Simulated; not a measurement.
```sh
dft run in.yaml --threads 2 --pin off --events-out ev --progress --plain --max-ram 4352MiB
```

```yaml
crystal:
  periodic: [false, false, false]
  atoms:
    - {symbol: N, position_ang: [2.498280, -0.993924, -0.843692]}
    - {symbol: Si, position_ang: [-0.149152, -0.389202, 0.541526]}
    - {symbol: C, position_ang: [1.500107, -0.787329, -0.297988]}
    - {symbol: Si, position_ang: [-1.538617, 1.318192, -0.251331]}
    - {symbol: H, position_ang: [-0.366893, 2.300881, -0.335601]}
    - {symbol: H, position_ang: [-1.415744, 0.816940, -1.693327]}
    - {symbol: H, position_ang: [0.337620, -0.222069, 1.952270]}
    - {symbol: H, position_ang: [-0.752596, -1.764316, 0.541811]}
basis:
  gaussian: {orbitals: "def2-TZVPPD.json"}
total_charge: -1
hamiltonian: {xc: pbe0, dispersion: d4}
output: {orbitals: {seedname: orbitals}}
```

What structure does this define?

Formula CH4NSi2(-). This geometry has Cs symmetry. Coordination: 1 Si tetrahedral; 1 C linear; 1 Si trigonal pyramidal.

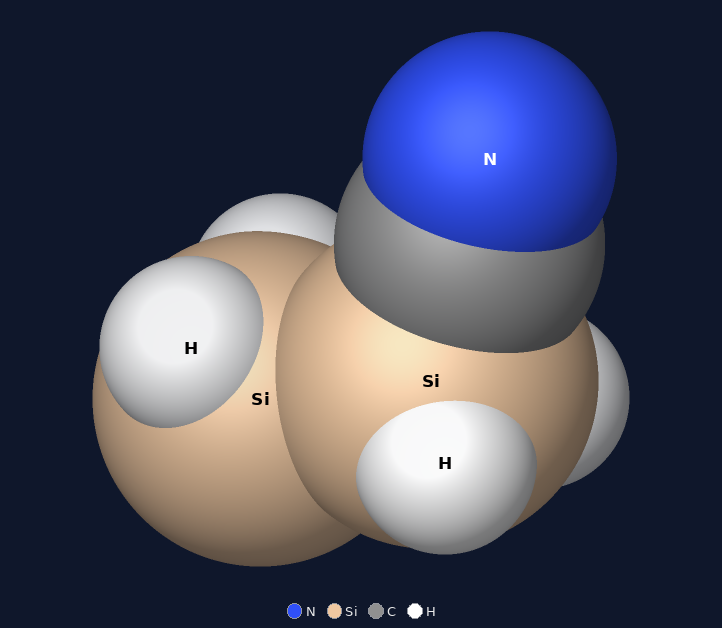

Timing: the PBE0-D4/def2-TZVPPD run behind this (8 atoms in its input) took 4.4 s of wall time on 2 threads of Arm Neoverse V2. The host was shared, and the program was a development build.
